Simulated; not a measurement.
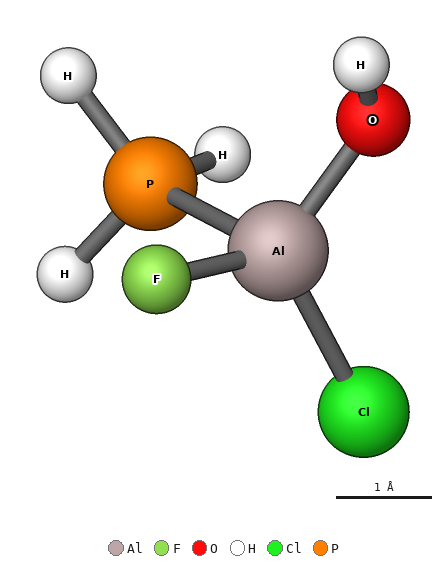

Fig. 1: The input geometry (ball-and-stick view, seen at a tilt). Sticks mark near contacts. Bond lengths as drawn: Al–Cl 2.14 Å, Al–F 1.69 Å, Al–O 1.72 Å, Al–P 2.57 Å, H–O 0.97 Å and H–P 1.43 Å.

# AlPH4ClOF: nudged elastic band

System: AlPH4ClOF.
Method: RKS BLYP/def2-SVP.

It belongs to a series of runs on one base structure; here: band between the two ends.

## Input file
```yaml
crystal:
  periodic: [false, false, false]
  atoms:
    - { symbol: Al, position_ang: [-0.070861, -0.229555, 0.020362] }
    - { symbol: F, position_ang: [0.273509, -1.217829, 1.346184] }
    - { symbol: O, position_ang: [1.19192, 0.197096, -1.072698] }
    - { symbol: H, position_ang: [2.086104, -0.168841, -0.968493] }
    - { symbol: Cl, position_ang: [-2.048843, -0.335673, -0.779856] }
    - { symbol: P, position_ang: [-0.452265, 1.990399, 1.252668] }
    - { symbol: H, position_ang: [-0.81929, 3.105821, 0.441261] }
    - { symbol: H, position_ang: [0.570341, 2.6153, 2.03141] }
    - { symbol: H, position_ang: [-1.516116, 2.051681, 2.202861] }
basis:
  gaussian: { orbitals: def2-SVP }
hamiltonian:
  xc: blyp
neb:
  order_check: false
  images: 5
  f_tol: 0.03
  max_iterations: 60
  final_atoms:
    - { symbol: Al, position_ang: [-0.12162349, 0.50837386, -0.19105493] }
    - { symbol: F, position_ang: [-0.37593547, -0.14495444, 1.75434394] }
    - { symbol: O, position_ang: [1.49774695, 0.04480256, -0.53460512] }
    - { symbol: H, position_ang: [1.7463002, -0.74114666, -1.04817784] }
    - { symbol: Cl, position_ang: [-1.78206177, -0.38663792, -1.1951514] }
    - { symbol: P, position_ang: [-0.30072452, 2.769703, 0.56991541] }
    - { symbol: H, position_ang: [-1.55948019, 2.60840837, 1.26004774] }
    - { symbol: H, position_ang: [0.48719756, 2.58225726, 1.77308081] }
    - { symbol: H, position_ang: [-0.37692026, 0.76759297, 2.08530039] }
  initial_path:
    images:
      - { positions_ang: [[-0.070861, -0.229555, 0.020362], [0.273509, -1.217829, 1.346184], [1.19192, 0.197096, -1.072698], [2.086104, -0.168841, -0.968493], [-2.048843, -0.335673, -0.779856], [-0.452265, 1.990399, 1.252668], [-0.81929, 3.105821, 0.441261], [0.570341, 2.6153, 2.03141], [-1.516116, 2.051681, 2.202861]] }
      - { positions_ang: [[-0.05004986, -0.14143484, -0.00609024], [0.19205342, -0.84501502, 1.55620271], [1.30008657, 0.16356421, -1.04018496], [1.99547254, -0.39340512, -1.04493985], [-2.01917328, -0.18904729, -0.89857305], [-0.40754808, 2.12772324, 1.14118912], [-1.09402252, 3.01982425, 0.51769542], [0.3523084, 2.53408505, 2.12709516], [-1.05462818, 1.73210452, 2.12130469]] }
      - { positions_ang: [[-0.02923871, -0.05331468, -0.03254248], [0.11059783, -0.47220103, 1.76622142], [1.40825314, 0.13003241, -1.00767192], [1.90484107, -0.61796923, -1.1213867], [-1.98950357, -0.04242159, -1.01729011], [-0.36283116, 2.26504748, 1.02971024], [-1.36875505, 2.9338275, 0.59412985], [0.13427579, 2.4528701, 2.22278033], [-0.59314035, 1.41252804, 2.03974838]] }
      - { positions_ang: [[-0.00842757, 0.03480548, -0.05899472], [0.02914225, -0.09938705, 1.97624012], [1.5164197, 0.09650062, -0.97515887], [1.81420961, -0.84253335, -1.19783355], [-1.95983385, 0.10420412, -1.13600716], [-0.31811424, 2.40237172, 0.91823136], [-1.64348757, 2.84783076, 0.67056427], [-0.08375681, 2.37165515, 2.31846549], [-0.13165253, 1.09295156, 1.95819206]] }
      - { positions_ang: [[-0.04615954, 0.19266161, -0.10301479], [-0.10588366, -0.11457618, 1.90227473], [1.51019545, 0.07926793, -0.82830762], [1.79157314, -0.80873779, -1.14794831], [-1.90057649, -0.05940989, -1.15572191], [-0.31231766, 2.52481548, 0.80212604], [-1.61548511, 2.76802329, 0.86705876], [0.10656131, 2.44185585, 2.1366706], [-0.21340844, 0.9844987, 2.00056151]] }
      - { positions_ang: [[-0.08389152, 0.35051773, -0.14703486], [-0.24090957, -0.12976531, 1.82830933], [1.5039712, 0.06203525, -0.68145637], [1.76893667, -0.77494222, -1.09806308], [-1.84131913, -0.2230239, -1.17543665], [-0.30652109, 2.64725924, 0.68602073], [-1.58748265, 2.68821583, 1.06355325], [0.29687944, 2.51205656, 1.9548757], [-0.29516435, 0.87604583, 2.04293095]] }
      - { positions_ang: [[-0.12162349, 0.50837386, -0.19105493], [-0.37593547, -0.14495444, 1.75434394], [1.49774695, 0.04480256, -0.53460512], [1.7463002, -0.74114666, -1.04817784], [-1.78206177, -0.38663792, -1.1951514], [-0.30072452, 2.769703, 0.56991541], [-1.55948019, 2.60840837, 1.26004774], [0.48719756, 2.58225726, 1.77308081], [-0.37692026, 0.76759297, 2.08530039]] }
```

Run on 2 threads of Arm Neoverse V2, 24 GiB of memory available, shared host.

Command:
```bash
dft run input.yaml --threads 2 --pin off --max-ram 3072MiB --backend cpu --events-out ev --progress --plain --runs-dir out
```

## Log
```
Engine: dft, aarch64-unknown-linux-gnu
Functional definition: BLYP
  parameter beta = 0.0042
  parameter a = 0.04918
  parameter b = 0.132
  parameter c = 0.2533
  parameter d = 0.349
  exchange = b88_x(beta = beta)
  correlation = lyp_c(a = a, b = b, c = c, d = d)
1118 factors; their error is unknown
mean field evaluation 1: about -33219.9794 eV, gradient 7.3e1 eV
mean field evaluation 2: about -33070.8729 eV, gradient 2.2e2 eV
mean field evaluation 4: about -33228.0368 eV, gradient 2.6e1 eV
mean field evaluation 8: about -33229.2597 eV, gradient 1.7e-1 eV
mean field evaluation 16: about -33229.2144 eV, gradient 1.4e-4 eV
mean field -33229.21435144 eV, -1221.1511038451 hartree, gradient 2.4e-5 eV, S^2 0.000000; 0 other end points of the search recorded, 0 dependent functions left out
the calculation of the forces begins
reference -33229.21470385 eV, -1221.1511167959 hartree; 33, 33 occupied and 69, 69 virtual orbitals, 1118 factors
1118 factors; their error is unknown
mean field evaluation 32: about -33227.7128 eV, gradient 8.8e-4 eV
mean field -33227.71275158 eV, -1221.0959210678 hartree, gradient 3.5e-5 eV, S^2 0.000000; 0 other end points of the search recorded, 0 dependent functions left out
[... from here on the field's lines of each further geometry are left out, up to the last ...]
NEB iter   1: max|band force component| = 4.822e0 eV/Å  barrier→ = 3.2097 eV  barrier← = 1.7081 eV  Δτ_max = 0.2000 Å  (199 SCF iters)
NEB iter   2: max|band force component| = 1.802e0 eV/Å  barrier→ = 2.5365 eV  barrier← = 1.0349 eV  Δτ_max = 0.1962 Å  (158 SCF iters)
NEB iter   3: max|band force component| = 1.251e0 eV/Å  barrier→ = 2.2150 eV  barrier← = 0.7134 eV  Δτ_max = 0.1988 Å  (161 SCF iters)
NEB iter   4: max|band force component| = 1.358e0 eV/Å  barrier→ = 1.8308 eV  barrier← = 0.3292 eV  Δτ_max = 0.1016 Å  (157 SCF iters)
NEB iter   5: max|band force component| = 7.509e-1 eV/Å  barrier→ = 1.8459 eV  barrier← = 0.3443 eV  Δτ_max = 0.1000 Å  (143 SCF iters)
NEB iter   6: max|band force component| = 4.277e-1 eV/Å  barrier→ = 1.8316 eV  barrier← = 0.3300 eV  CI = image 4  Δτ_max = 0.1001 Å  (142 SCF iters)
NEB iter   7: max|band force component| = 3.651e-1 eV/Å  barrier→ = 1.7948 eV  barrier← = 0.2932 eV  CI = image 4  Δτ_max = 0.1018 Å  (142 SCF iters)
NEB iter   8: max|band force component| = 4.499e-1 eV/Å  barrier→ = 1.7607 eV  barrier← = 0.2591 eV  CI = image 4  Δτ_max = 0.0501 Å  (141 SCF iters)
NEB iter   9: max|band force component| = 2.412e-1 eV/Å  barrier→ = 1.7447 eV  barrier← = 0.2431 eV  CI = image 4  Δτ_max = 0.0501 Å  (134 SCF iters)
NEB iter  10: max|band force component| = 1.499e-1 eV/Å  barrier→ = 1.7283 eV  barrier← = 0.2267 eV  CI = image 4  Δτ_max = 0.0500 Å  (134 SCF iters)
NEB iter  11: max|band force component| = 1.258e-1 eV/Å  barrier→ = 1.7131 eV  barrier← = 0.2115 eV  CI = image 4  Δτ_max = 0.0501 Å  (134 SCF iters)
NEB iter  12: max|band force component| = 1.305e-1 eV/Å  barrier→ = 1.6981 eV  barrier← = 0.1965 eV  CI = image 4  Δτ_max = 0.0251 Å  (137 SCF iters)
NEB iter  13: max|band force component| = 1.389e-1 eV/Å  barrier→ = 1.6905 eV  barrier← = 0.1889 eV  CI = image 4  Δτ_max = 0.0501 Å  (138 SCF iters)
NEB iter  14: max|band force component| = 1.667e-1 eV/Å  barrier→ = 1.6761 eV  barrier← = 0.1745 eV  CI = image 4  Δτ_max = 0.0250 Å  (135 SCF iters)
NEB iter  15: max|band force component| = 1.553e-1 eV/Å  barrier→ = 1.6687 eV  barrier← = 0.1671 eV  CI = image 4  Δτ_max = 0.0499 Å  (138 SCF iters)
NEB iter  16: max|band force component| = 1.591e-1 eV/Å  barrier→ = 1.6551 eV  barrier← = 0.1535 eV  CI = image 4  Δτ_max = 0.0499 Å  (137 SCF iters)
NEB iter  17: max|band force component| = 1.571e-1 eV/Å  barrier→ = 1.6414 eV  barrier← = 0.1398 eV  CI = image 4  Δτ_max = 0.0500 Å  (138 SCF iters)
NEB iter  18: max|band force component| = 1.452e-1 eV/Å  barrier→ = 1.6297 eV  barrier← = 0.1281 eV  CI = image 4  Δτ_max = 0.0501 Å  (137 SCF iters)
NEB iter  19: max|band force component| = 1.283e-1 eV/Å  barrier→ = 1.6179 eV  barrier← = 0.1163 eV  CI = image 4  Δτ_max = 0.0500 Å  (138 SCF iters)
NEB iter  20: max|band force component| = 1.153e-1 eV/Å  barrier→ = 1.6087 eV  barrier← = 0.1071 eV  CI = image 4  Δτ_max = 0.0502 Å  (141 SCF iters)
NEB iter  21: max|band force component| = 1.509e-1 eV/Å  barrier→ = 1.6010 eV  barrier← = 0.0994 eV  CI = image 4  Δτ_max = 0.0251 Å  (141 SCF iters)
NEB iter  22: max|band force component| = 8.990e-2 eV/Å  barrier→ = 1.5976 eV  barrier← = 0.0960 eV  CI = image 4  Δτ_max = 0.0250 Å  (133 SCF iters)
NEB iter  23: max|band force component| = 8.045e-2 eV/Å  barrier→ = 1.5949 eV  barrier← = 0.0933 eV  CI = image 4  Δτ_max = 0.0125 Å  (139 SCF iters)
NEB iter  24: max|band force component| = 8.246e-2 eV/Å  barrier→ = 1.5936 eV  barrier← = 0.0920 eV  CI = image 4  Δτ_max = 0.0125 Å  (138 SCF iters)
NEB iter  25: max|band force component| = 8.573e-2 eV/Å  barrier→ = 1.5924 eV  barrier← = 0.0908 eV  CI = image 4  Δτ_max = 0.0125 Å  (139 SCF iters)
NEB iter  26: max|band force component| = 9.232e-2 eV/Å  barrier→ = 1.5912 eV  barrier← = 0.0896 eV  CI = image 4  Δτ_max = 0.0125 Å  (137 SCF iters)
NEB iter  27: max|band force component| = 9.546e-2 eV/Å  barrier→ = 1.5900 eV  barrier← = 0.0884 eV  CI = image 4  Δτ_max = 0.0250 Å  (135 SCF iters)
NEB iter  28: max|band force component| = 9.877e-2 eV/Å  barrier→ = 1.5878 eV  barrier← = 0.0862 eV  CI = image 4  Δτ_max = 0.0501 Å  (135 SCF iters)
NEB iter  29: max|band force component| = 9.661e-2 eV/Å  barrier→ = 1.5845 eV  barrier← = 0.0829 eV  CI = image 4  Δτ_max = 0.0504 Å  (139 SCF iters)
NEB iter  30: max|band force component| = 9.098e-2 eV/Å  barrier→ = 1.5820 eV  barrier← = 0.0804 eV  CI = image 4  Δτ_max = 0.0499 Å  (139 SCF iters)
NEB iter  31: max|band force component| = 7.998e-2 eV/Å  barrier→ = 1.5802 eV  barrier← = 0.0786 eV  CI = image 4  Δτ_max = 0.0501 Å  (142 SCF iters)
NEB iter  32: max|band force component| = 7.177e-2 eV/Å  barrier→ = 1.5793 eV  barrier← = 0.0777 eV  CI = image 4  Δτ_max = 0.0506 Å  (138 SCF iters)
NEB iter  33: max|band force component| = 6.483e-2 eV/Å  barrier→ = 1.5788 eV  barrier← = 0.0772 eV  CI = image 4  Δτ_max = 0.0498 Å  (140 SCF iters)
NEB iter  34: max|band force component| = 5.998e-2 eV/Å  barrier→ = 1.5783 eV  barrier← = 0.0767 eV  CI = image 4  Δτ_max = 0.0497 Å  (140 SCF iters)
NEB iter  35: max|band force component| = 6.930e-2 eV/Å  barrier→ = 1.5778 eV  barrier← = 0.0762 eV  CI = image 4  Δτ_max = 0.0249 Å  (139 SCF iters)
NEB iter  36: max|band force component| = 8.034e-2 eV/Å  barrier→ = 1.5773 eV  barrier← = 0.0757 eV  CI = image 4  Δτ_max = 0.0125 Å  (139 SCF iters)
NEB iter  37: max|band force component| = 8.213e-2 eV/Å  barrier→ = 1.5772 eV  barrier← = 0.0756 eV  CI = image 4  Δτ_max = 0.0063 Å  (130 SCF iters)
NEB iter  38: max|band force component| = 7.338e-2 eV/Å  barrier→ = 1.5771 eV  barrier← = 0.0755 eV  CI = image 4  Δτ_max = 0.0062 Å  (133 SCF iters)
NEB iter  39: max|band force component| = 5.110e-2 eV/Å  barrier→ = 1.5769 eV  barrier← = 0.0753 eV  CI = image 4  Δτ_max = 0.0125 Å  (139 SCF iters)
NEB iter  40: max|band force component| = 3.993e-2 eV/Å  barrier→ = 1.5770 eV  barrier← = 0.0754 eV  CI = image 4  Δτ_max = 0.0126 Å  (137 SCF iters)
NEB iter  41: max|band force component| = 3.041e-2 eV/Å  barrier→ = 1.5768 eV  barrier← = 0.0752 eV  CI = image 4  Δτ_max = 0.0125 Å  (138 SCF iters)
NEB iter  42: max|band force component| = 4.731e-2 eV/Å  barrier→ = 1.5768 eV  barrier← = 0.0752 eV  CI = image 4  Δτ_max = 0.0063 Å  (132 SCF iters)
the calculation of the forces begins
reference -33227.69783700 eV, -1221.0953729671 hartree; 33, 33 occupied and 69, 69 virtual orbitals, 1118 factors
1118 factors; their error is unknown
mean field evaluation 1536: about -33227.6861 eV, gradient 9.5e-2 eV
mean field -33227.63758299 eV, -1221.0931586731 hartree, gradient 5.6e-5 eV, S^2 0.000000; 1 other end points of the search recorded, 0 dependent functions left out
the calculation of the forces begins
reference -33227.63791929 eV, -1221.0931710319 hartree; 33, 33 occupied and 69, 69 virtual orbitals, 1118 factors
NEB iter  43: max|band force component| = 2.734e-2 eV/Å  barrier→ = 1.5768 eV  barrier← = 0.0752 eV  CI = image 4  Δτ_max = 0.0000 Å  (263 SCF iters)
```

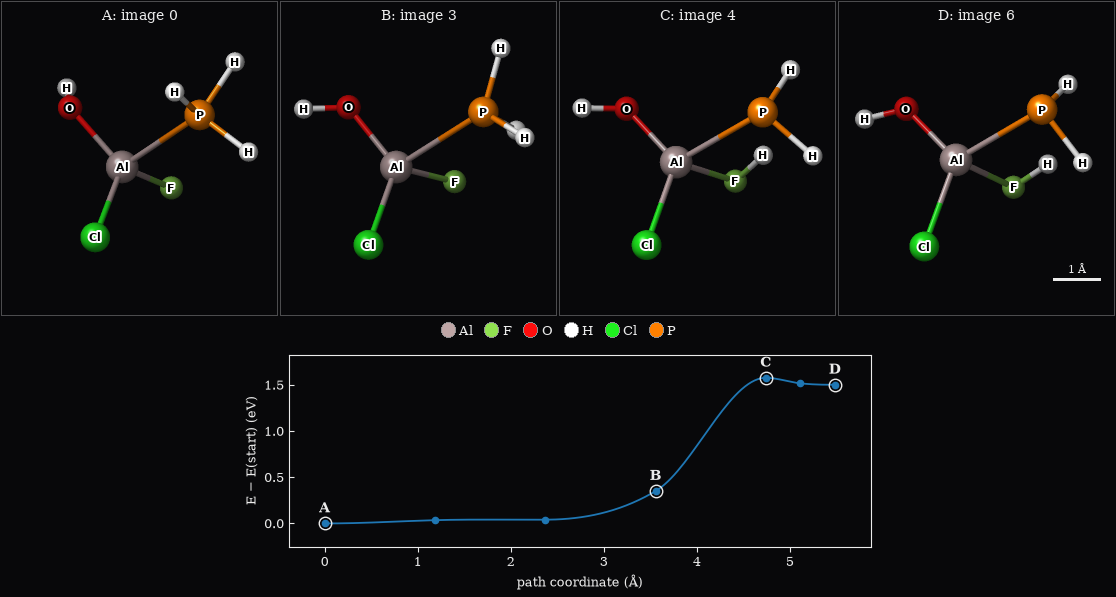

Fig. 2: Images of the last band (counted from 0; ball-and-stick, seen at a tilt) above the energy along the path; the line is a cubic interpolation that uses the forces. The highest image is number 4, 1.577 eV above the start and 0.075 eV above the end (the climbing image); the end lies 1.502 eV above the start. The path is 5.48 Å long. The band converged in 43 iterations.

```
Total energy: -33227.63791929 eV, -1221.0931710319 hartree
Atom 0 at    -0.119252     0.279839    -0.081053 Å, force     0.007518    -0.001823     0.003005 eV/Å
Atom 1 at    -0.436392    -0.200544     1.737669 Å, force    -0.001704    -0.003742    -0.001579 eV/Å
Atom 2 at     1.515571    -0.120004    -0.400928 Å, force    -0.004333     0.002042    -0.002551 eV/Å
Atom 3 at     1.840594    -0.513459    -1.226454 Å, force     0.000284    -0.000832     0.001761 eV/Å
Atom 4 at    -1.753531    -0.347257    -1.286406 Å, force    -0.001195    -0.000583    -0.001012 eV/Å
Atom 5 at    -0.346659     2.585136     0.701553 Å, force    -0.001193     0.000641    -0.000252 eV/Å
Atom 6 at    -1.567605     2.672705     1.449852 Å, force    -0.000155     0.000066     0.001237 eV/Å
Atom 7 at     0.552090     2.749500     1.807972 Å, force     0.000857    -0.000100    -0.000206 eV/Å
Atom 8 at    -0.470317     0.902483     1.771496 Å, force    -0.000079     0.004331    -0.000403 eV/Å
Dipole moment:     0.117972     0.103456     0.158120 e Å
this run last wrote the band of iteration 43 to [file]
```

## The last band as extended XYZ (Å, eV, eV/Å)
```
9
Properties=species:S:1:pos:R:3:forces:R:3 image=0 energy=-33229.21435
Al   -0.0709   -0.2296    0.0204    0.0035  -0.0185   0.0152
F     0.2735   -1.2178    1.3462   -0.0046   0.0179  -0.0224
O     1.1919    0.1971   -1.0727    0.0003  -0.0056   0.0138
H     2.0861   -0.1688   -0.9685    0.0011   0.0032  -0.0080
Cl   -2.0488   -0.3357   -0.7799    0.0008   0.0017   0.0016
P    -0.4523    1.9904    1.2527   -0.0174   0.0065  -0.0083
H    -0.8193    3.1058    0.4413    0.0045  -0.0104   0.0084
H     0.5703    2.6153    2.0314    0.0053   0.0049   0.0050
H    -1.5161    2.0517    2.2029    0.0064   0.0002  -0.0052
9
Properties=species:S:1:pos:R:3:forces:R:3 image=1 energy=-33229.17928
Al   -0.0936   -0.1860   -0.0188    0.0041  -0.0020  -0.0079
F    -0.0397   -1.2550    1.2871    0.0115   0.0011   0.0001
O     1.3754    0.2616   -0.8035   -0.0071  -0.0028   0.0049
H     2.0914   -0.3771   -0.9556    0.0008   0.0057  -0.0040
Cl   -1.9096   -0.2131   -1.1454   -0.0084  -0.0005   0.0118
P    -0.4697    2.0105    1.2646   -0.0001  -0.0009  -0.0010
H    -1.3375    2.9945    0.7041    0.0098   0.0059  -0.0107
H     0.6459    2.8460    1.5742    0.0042  -0.0070   0.0121
H    -1.0482    1.9269    2.5672   -0.0149   0.0005  -0.0051
9
Properties=species:S:1:pos:R:3:forces:R:3 image=2 energy=-33229.17411
Al   -0.1099   -0.1794   -0.0135    0.0038   0.0058   0.0070
F    -0.4488   -1.2129    1.2762   -0.0064  -0.0129  -0.0018
O     1.5371    0.0936   -0.4472   -0.0025  -0.0038  -0.0024
H     1.9352   -0.3136   -1.2342    0.0041   0.0047   0.0046
Cl   -1.6476   -0.0537   -1.4946   -0.0016   0.0053  -0.0064
P    -0.4410    1.9929    1.3198    0.0002  -0.0036   0.0002
H    -1.6212    2.7640    1.0984   -0.0022  -0.0051   0.0004
H     0.5278    3.0372    1.2283   -0.0039  -0.0003  -0.0087
H    -0.5171    1.8802    2.7405    0.0085   0.0099   0.0071
9
Properties=species:S:1:pos:R:3:forces:R:3 image=3 energy=-33228.86363
Al   -0.0923   -0.0873   -0.0570   -0.0025  -0.2087   0.0078
F    -0.3889   -0.6882    1.5020   -0.0007  -0.2816  -0.1234
O     1.5628   -0.0693   -0.5021    0.0425   0.0033  -0.0371
H     1.9048   -0.3912   -1.3500    0.0124   0.0321  -0.0687
Cl   -1.7151   -0.3211   -1.4125    0.0068   0.0293  -0.0726
P    -0.4268    2.2113    1.1038   -0.0205  -0.2204   0.2357
H    -1.6348    2.9335    1.3158   -0.0146   0.1819  -0.0923
H     0.5447    3.0922    1.6571    0.0189   0.1972  -0.0967
H    -0.5399    1.3284    2.2165   -0.0424   0.2669   0.2472
9
Properties=species:S:1:pos:R:3:forces:R:3 image=4 energy=-33227.63758
Al   -0.1193    0.2798   -0.0811    0.0075  -0.0018   0.0030
F    -0.4364   -0.2005    1.7377   -0.0017  -0.0037  -0.0016
O     1.5156   -0.1200   -0.4009   -0.0043   0.0020  -0.0026
H     1.8406   -0.5135   -1.2265    0.0003  -0.0008   0.0018
Cl   -1.7535   -0.3473   -1.2864   -0.0012  -0.0006  -0.0010
P    -0.3467    2.5851    0.7016   -0.0012   0.0006  -0.0003
H    -1.5676    2.6727    1.4499   -0.0002   0.0001   0.0012
H     0.5521    2.7495    1.8080    0.0009  -0.0001  -0.0002
H    -0.4703    0.9025    1.7715   -0.0001   0.0043  -0.0004
9
Properties=species:S:1:pos:R:3:forces:R:3 image=5 energy=-33227.69750
Al   -0.1192    0.4235   -0.1434   -0.0013   0.0511  -0.0273
F    -0.4327   -0.1602    1.7679    0.0002   0.0066   0.0056
O     1.5027   -0.0573   -0.4330    0.0049   0.0297  -0.0066
H     1.7998   -0.6168   -1.1683   -0.0111  -0.0261   0.0152
Cl   -1.7595   -0.3710   -1.2528    0.0048  -0.0024   0.0021
P    -0.3314    2.7024    0.5997    0.0020   0.0391  -0.0275
H    -1.5269    2.6050    1.4016    0.0101  -0.0292  -0.0138
H     0.5671    2.6767    1.7287   -0.0011  -0.0303  -0.0163
H    -0.4855    0.8062    1.9734   -0.0084  -0.0384   0.0686
9
Properties=species:S:1:pos:R:3:forces:R:3 image=6 energy=-33227.71275
Al   -0.1216    0.5084   -0.1911   -0.0057  -0.0013   0.0221
F    -0.3759   -0.1450    1.7543    0.0100  -0.0139   0.0148
O     1.4977    0.0448   -0.5346   -0.0178   0.0083   0.0049
H     1.7463   -0.7411   -1.0482    0.0009   0.0002  -0.0073
Cl   -1.7821   -0.3866   -1.1952    0.0082   0.0083  -0.0099
P    -0.3007    2.7697    0.5699   -0.0019  -0.0152   0.0250
H    -1.5595    2.6084    1.2600    0.0202   0.0063  -0.0187
H     0.4872    2.5823    1.7731   -0.0142   0.0076  -0.0233
H    -0.3769    0.7676    2.0853    0.0003  -0.0004  -0.0077
```

## Results in brief

| quantity | value |
| --- | --- |
| outcome | converged |
| highest image above the start | 1.577 eV |
| highest image above the end | 0.075 eV |
| wall time | 6.2 min (CPU time 12 min) |
| peak memory | 0.14 GiB |

## Notes

Whether the highest image is a saddle point, and of what order, was not checked.
